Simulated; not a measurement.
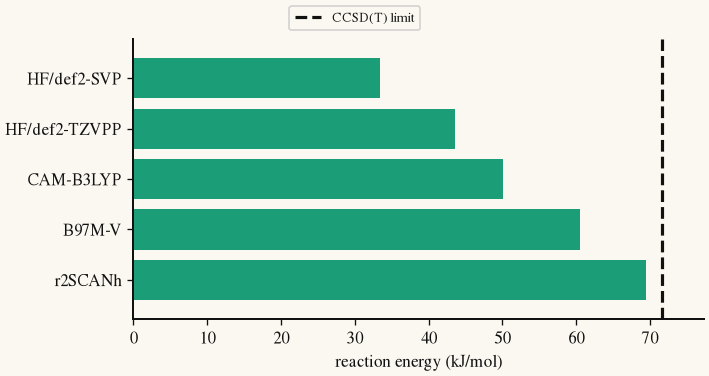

Electronic reaction energy of CH₃ISSi (I[SiH]1CS1) + H₂ ([H][H]) → CH₄SSi (C1[SiH2]S1) + HI (I) (SMILES in brackets) at several levels (functionals in def2-TZVPP unless a basis is named), isolated molecules at PBE0-D4 triple-zeta geometries, minima by their frequencies, no zero-point or thermal terms. The line is frozen-core CCSD(T) at the basis limit (MP2 extrapolated from triple and quadruple zeta, plus CCSD(T) less MP2 in a smaller set). No dispersion term is added to CAM-B3LYP and r2SCANh. The distance of HF/def2-SVP to the limit includes basis error. Core potentials past Kr. The limit lies 10.7 kJ/mol from CCSD(T)/def2-TZVPP, so the line itself is uncertain by a part of that.

> What do zero-point energy and temperature add?

Zero-point change 5.5 kJ/mol; at 298.15 K and 1 bar the CCSD(T) limit plus thermal terms gives an enthalpy of reaction of 73.6 and a free energy of 66.9 kJ/mol (harmonic PBE0-D4 modes, ideal gas).

> What range do the values span, the line included?

From 33.5 kJ/mol (HF/def2-SVP) to 71.7 kJ/mol (CCSD(T) limit).

Note: outer-core shells are correlated without core-valence functions, which makes the correlated values less sure; spin-orbit coupling is left out, and with I it can shift these values.
